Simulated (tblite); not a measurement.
## Geometry relaxation of C2H13BN2Si2 (part 1 of 2)

C2H13BN2Si2, SMILES BNCCN([SiH3])[SiH3], computed with GFN2-xTB geometry optimisation, gas phase (tblite 0.8.0).

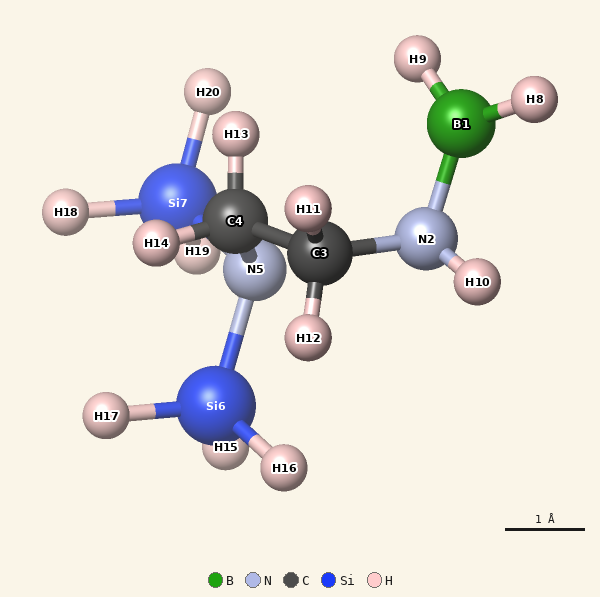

Fig. 1: The structure as given in the input (ball-and-stick view, seen at a tilt; atoms are numbered from 1 in the order of the input).

## The input
```
{"job": {"xc": "GFN2-xTB", "basis": "xTB", "kind": "relax"}, "charge": 0, "multiplicity": 1}
B      2.860900     0.241500    -0.915800
N      1.843700    -0.857400    -0.585600
C      1.246500    -0.647900     0.746400
C      0.100600     0.398900     0.667100
N     -0.833400     0.096500    -0.419900
Si    -1.969000    -1.239100     0.005900
Si    -1.853800     1.546700    -0.760700
H      3.998800    -0.012300    -1.079600
H      2.487800     1.351700    -1.074800
H      2.388800    -1.754900    -0.524800
H      1.990800    -0.331000     1.497500
H      0.815500    -1.609300     1.112300
H      0.571200     1.388200     0.535300
H     -0.421200     0.433100     1.654000
H     -2.976400    -1.394000    -1.047300
H     -1.228900    -2.502700     0.142900
H     -2.635800    -0.931100     1.284300
H     -2.606700     1.907100     0.453300
H     -2.792900     1.255400    -1.846100
H     -0.991800     2.671100    -1.150300
```

The first line tells a small driver script what to run in tblite; the rest is the geometry in Å.

Machine: 1 CPU thread, shared host.

Launch command:
```bash
OMP_NUM_THREADS=1 python <driver script> task.json out
```

## Log
```
step      E/eV     max force
  0    -584.31536    3.601
  1    -584.62146    2.350
  2    -584.82500    1.938
  3    -584.91077    0.769
  4    -584.99428    0.850
  5    -585.04665    0.944
  6    -585.17177    0.931
  7    -585.23868    0.692
  8    -585.30097    0.705
  9    -585.34243    0.714
 10    -585.38759    0.612
 11    -585.42761    0.429
 12    -585.46919    0.483
 13    -585.50541    0.546
 14    -585.53222    0.451
 15    -585.55214    0.355
 16    -585.56943    0.233
 17    -585.58112    0.233
 18    -585.58887    0.217
 19    -585.59498    0.241
 20    -585.60081    0.179
 21    -585.60688    0.160
 22    -585.61273    0.160
 23    -585.61702    0.197
 24    -585.62086    0.200
 25    -585.62516    0.180
 26    -585.63031    0.177
 27    -585.63598    0.175
 28    -585.64183    0.174
 29    -585.64780    0.192
 30    -585.65414    0.248
 31    -585.66084    0.229
 32    -585.66728    0.180
 33    -585.67266    0.186
 34    -585.67736    0.196
 35    -585.68201    0.264
 36    -585.68712    0.263
 37    -585.69308    0.206
 38    -585.70174    0.234
 39    -585.71157    0.256
 40    -585.72222    0.281
 41    -585.73252    0.251
 42    -585.74314    0.242
 43    -585.75196    0.297
 44    -585.75981    0.350
 45    -585.77079    0.266
 46    -585.78295    0.223
 47    -585.78919    0.291
 48    -585.79855    0.318
 49    -585.81169    0.286
 50    -585.82511    0.359
 51    -585.83270    0.321
 52    -585.83904    0.338
 53    -585.84405    0.288
 54    -585.85023    0.302
 55    -585.85525    0.171
 56    -585.86137    0.209
 57    -585.86640    0.152
 58    -585.87003    0.140
 59    -585.87328    0.171
 60    -585.87602    0.143
 61    -585.87994    0.126
 62    -585.88415    0.148
 63    -585.88858    0.140
 64    -585.89189    0.116
 65    -585.89458    0.132
 66    -585.89718    0.104
 67    -585.90064    0.143
 68    -585.90461    0.174
 69    -585.90780    0.183
 70    -585.91066    0.104
 71    -585.91238    0.093
 72    -585.91406    0.088
 73    -585.91566    0.108
 74    -585.91813    0.113
 75    -585.92040    0.116
 76    -585.92266    0.102
 77    -585.92465    0.110
 78    -585.92662    0.115
 79    -585.92847    0.121
 80    -585.92995    0.107
 81    -585.93141    0.088
 82    -585.93281    0.071
 83    -585.93438    0.087
 84    -585.93595    0.070
 85    -585.93713    0.072
 86    -585.93806    0.072
 87    -585.93898    0.085
 88    -585.94006    0.095
 89    -585.94126    0.070
 90    -585.94238    0.069
 91    -585.94342    0.083
 92    -585.94458    0.095
 93    -585.94593    0.099
 94    -585.94730    0.092
 95    -585.94846    0.087
 96    -585.94952    0.084
 97    -585.95078    0.077
 98    -585.95245    0.092
 99    -585.95433    0.107
100    -585.95595    0.100
101    -585.95727    0.085
102    -585.95855    0.081
103    -585.96015    0.083
104    -585.96179    0.109
105    -585.96302    0.083
106    -585.96386    0.067
107    -585.96467    0.068
108    -585.96575    0.089
109    -585.96715    0.086
110    -585.96802    0.057
111    -585.96863    0.049
112    -585.96915    0.060
113    -585.96985    0.076
114    -585.97066    0.072
115    -585.97143    0.060
116    -585.97200    0.070
117    -585.97252    0.061
118    -585.97317    0.054
119    -585.97381    0.063
120    -585.97433    0.051
121    -585.97466    0.036
122    -585.97466    0.036
123    -585.97476    0.029
124    -585.97500    0.031
125    -585.97509    0.027
126    -585.97521    0.019
127    -585.97527    0.020
128    -585.97535    0.021
129    -585.97543    0.020
130    -585.97551    0.023
131    -585.97559    0.027
132    -585.97567    0.031
133    -585.97575    0.026
134    -585.97582    0.017
135    -585.97588    0.016
136    -585.97594    0.019
137    -585.97601    0.021
138    -585.97610    0.025
139    -585.97618    0.020
140    -585.97625    0.019
141    -585.97632    0.021
142    -585.97639    0.023
143    -585.97647    0.022
144    -585.97655    0.020
145    -585.97662    0.019
146    -585.97668    0.019
147    -585.97674    0.023
148    -585.97680    0.020
149    -585.97686    0.020
150    -585.97691    0.017
151    -585.97695    0.017
152    -585.97699    0.013
153    -585.97702    0.018
154    -585.97707    0.019
155    -585.97712    0.017
156    -585.97716    0.016
157    -585.97720    0.011
158    -585.97723    0.017
159    -585.97728    0.018
160    -585.97735    0.023
161    -585.97744    0.026
162    -585.97753    0.021
163    -585.97760    0.015
164    -585.97766    0.017
165    -585.97771    0.017
166    -585.97776    0.016
167    -585.97780    0.012
168    -585.97783    0.011
169    -585.97785    0.013
170    -585.97788    0.013
171    -585.97790    0.012
172    -585.97793    0.012
173    -585.97796    0.019
174    -585.97802    0.021
175    -585.97810    0.029
176    -585.97817    0.028
177    -585.97823    0.016
178    -585.97828    0.017
179    -585.97834    0.021
180    -585.97841    0.019
181    -585.97847    0.017
182    -585.97852    0.016
183    -585.97854    0.011
184    -585.97857    0.010
185    -585.97859    0.010
186    -585.97860    0.008
187    -585.97862    0.008
188    -585.97863    0.013
189    -585.97866    0.014
190    -585.97868    0.013
191    -585.97870    0.010
192    -585.97872    0.010
193    -585.97874    0.011
194    -585.97875    0.009
195    -585.97876    0.008
196    -585.97877    0.008
197    -585.97879    0.013
198    -585.97881    0.017
199    -585.97884    0.015
200    -585.97887    0.009
201    -585.97888    0.007
202    -585.97889    0.009
203    -585.97890    0.008
204    -585.97892    0.009
205    -585.97893    0.009
206    -585.97894    0.007
207    -585.97895    0.006
208    -585.97896    0.006
209    -585.97896    0.007
210    -585.97897    0.007
211    -585.97898    0.007
212    -585.97898    0.006
213    -585.97899    0.006
214    -585.97900    0.005
215    -585.97900    0.007
216    -585.97901    0.007
217    -585.97901    0.006
218    -585.97901    0.006
219    -585.97902    0.004
```

## Trajectory as extended XYZ (Å, eV, eV/Å), 11 of the 12 frames kept, from step=0 to step=219
```
20
Properties=species:S:1:pos:R:3:forces:R:3 step=0 energy=-584.31536
B     2.8609    0.2415   -0.9158   -1.6670  -1.2510  -0.1410
N     1.8437   -0.8574   -0.5856    3.3720   0.8910   0.8950
C     1.2465   -0.6479    0.7464   -1.1020  -0.2510  -0.2590
C     0.1006    0.3989    0.6671    0.4060  -0.2480   0.2390
N    -0.8334    0.0965   -0.4199   -1.7210   0.5470   0.8750
Si   -1.9690   -1.2391    0.0059    0.7700   0.2450  -0.4150
Si   -1.8538    1.5467   -0.7607    0.6680  -0.5320  -0.1370
H     3.9988   -0.0123   -1.0796   -0.2400  -0.1560  -0.1730
H     2.4878    1.3517   -1.0748    0.0120  -0.3320   0.2960
H     2.3888   -1.7549   -0.5248   -0.9130   0.8980  -0.2780
H     1.9908   -0.3310    1.4975   -0.1910   0.0470  -0.1170
H     0.8155   -1.6093    1.1123    0.2020   0.4680  -0.3480
H     0.5712    1.3882    0.5353   -0.2790  -0.2970  -0.2260
H    -0.4212    0.4331    1.6540    0.3290  -0.0640  -0.3810
H    -2.9764   -1.3940   -1.0473    0.1670   0.0990   0.0690
H    -1.2289   -2.5027    0.1429   -0.0090   0.1870  -0.0060
H    -2.6358   -0.9311    1.2843    0.0270  -0.0730  -0.0320
H    -2.6067    1.9071    0.4533    0.0050   0.1010  -0.0680
H    -2.7929    1.2554   -1.8461    0.1360  -0.0850   0.1040
H    -0.9918    2.6711   -1.1503    0.0300  -0.1940   0.1030
20
Properties=species:S:1:pos:R:3:forces:R:3 step=19 energy=-585.59498
B     2.8408    0.2471   -0.9669    0.1170  -0.0450  -0.0230
N     2.1688   -0.7488   -0.2850   -0.1100   0.0350   0.0010
C     1.1949   -0.6517    0.7968    0.0370   0.0130   0.0600
C     0.0967    0.4160    0.6770   -0.0030  -0.0020   0.0120
N    -1.0116    0.1441   -0.2288   -0.0160  -0.0110   0.0610
Si   -1.9697   -1.2833    0.0358   -0.0400  -0.0710   0.0410
Si   -1.8546    1.5786   -0.7534   -0.0040   0.0560   0.0020
H     3.6851   -0.0795   -1.7276   -0.2110   0.0400   0.0950
H     2.6316    1.3864   -0.7653   -0.0570  -0.1320   0.0130
H     2.4338   -1.7155   -0.4361   -0.0870   0.2080  -0.0840
H     1.7395   -0.4204    1.7270   -0.0580  -0.0250  -0.0230
H     0.7203   -1.6265    0.9248    0.0180   0.0240   0.0280
H     0.5609    1.3558    0.3731    0.0380  -0.0380   0.0310
H    -0.3129    0.5546    1.6886    0.1350   0.0420   0.0310
H    -2.8920   -1.3803   -1.0901    0.0250   0.0150   0.0360
H    -1.1115   -2.4679    0.0806    0.0100  -0.0210  -0.0270
H    -2.7061   -1.2040    1.3163    0.0690  -0.0260  -0.1140
H    -2.6753    2.1707    0.3265    0.0680  -0.0550  -0.0980
H    -2.7124    1.1879   -1.8653    0.0260  -0.0110   0.0090
H    -0.8313    2.5474   -1.1340    0.0410   0.0040  -0.0490
20
Properties=species:S:1:pos:R:3:forces:R:3 step=39 energy=-585.71157
B     2.6477    0.2859   -0.9356   -0.0310   0.1240  -0.1080
N     1.9579   -0.7316   -0.3119    0.0670  -0.1240  -0.1700
C     1.1665   -0.6340    0.8994    0.0660  -0.1060  -0.0180
C     0.1115    0.4627    0.8235   -0.0950  -0.0440  -0.0350
N    -0.9909    0.1677   -0.0696   -0.1200  -0.0760  -0.1520
Si   -1.8661   -1.3263    0.0450    0.0110  -0.1130  -0.0630
Si   -1.7164    1.5546   -0.8310    0.1000  -0.0430  -0.0580
H     3.3013    0.0389   -1.8811   -0.0960  -0.0190   0.0630
H     2.5708    1.3892   -0.5260    0.1420  -0.1750  -0.0020
H     1.9848   -1.6708   -0.6869    0.0100   0.1490   0.0400
H     1.8339   -0.4255    1.7402    0.0360   0.1480   0.1500
H     0.6827   -1.5873    1.0990   -0.0380  -0.1090   0.0330
H     0.6180    1.3521    0.4473   -0.1100   0.1120   0.2020
H    -0.2733    0.6560    1.8331    0.0810   0.0520   0.0460
H    -2.7868   -1.3144   -1.0889   -0.0050  -0.0300   0.0860
H    -0.9891   -2.5021   -0.0911   -0.0120   0.0950   0.0070
H    -2.5850   -1.4410    1.3248    0.0470   0.0150  -0.0230
H    -2.5301    2.2886    0.1466   -0.0520   0.0590  -0.0300
H    -2.5186    1.0453   -1.9386   -0.0170   0.0660   0.0390
H    -0.6239    2.4029   -1.3041    0.0160   0.0220  -0.0090
20
Properties=species:S:1:pos:R:3:forces:R:3 step=59 energy=-585.87328
B     2.4940    0.2703   -0.9678    0.0610   0.0210  -0.0220
N     1.7102   -0.6771   -0.3461   -0.0310   0.1680   0.0070
C     1.1682   -0.5612    0.9877   -0.0010   0.0530  -0.0180
C    -0.0158    0.4217    1.0252   -0.0270   0.0080   0.0040
N    -1.0161    0.1775    0.0003    0.0190   0.0130   0.0220
Si   -1.7533   -1.3929    0.0099    0.0310   0.0480   0.0460
Si   -1.5016    1.5356   -0.9751    0.0020  -0.0100   0.0800
H     2.7623    0.1477   -2.1015    0.0000  -0.0470   0.0130
H     2.9027    1.1661   -0.3321    0.0480   0.0180   0.0060
H     1.2763   -1.4116   -0.8781   -0.0380  -0.1160  -0.0610
H     1.9433   -0.1611    1.6478   -0.0010  -0.0540   0.0300
H     0.8556   -1.5404    1.3658    0.0230   0.0390  -0.0790
H     0.3948    1.4245    0.8947   -0.0810   0.0380  -0.0370
H    -0.4659    0.3672    2.0251   -0.0610   0.0290  -0.0120
H    -2.8231   -1.3998   -0.9732   -0.0510   0.0400  -0.0280
H    -0.7677   -2.4258   -0.3426   -0.0140  -0.0570  -0.0020
H    -2.2472   -1.6426    1.3691   -0.0100  -0.0550   0.0100
H    -2.2891    2.4883   -0.1670    0.0730  -0.0640  -0.0250
H    -2.3294    1.0201   -2.0618    0.0310  -0.0400   0.0350
H    -0.3035    2.2044   -1.4862    0.0270  -0.0310   0.0310
```

Time and hardware: the GFN2-xTB geometry optimisation behind this (20 atoms in its input) took 1.3 s of wall time on one thread of Intel Xeon 6975P-C. The machine was shared with other jobs, which can slow a run.
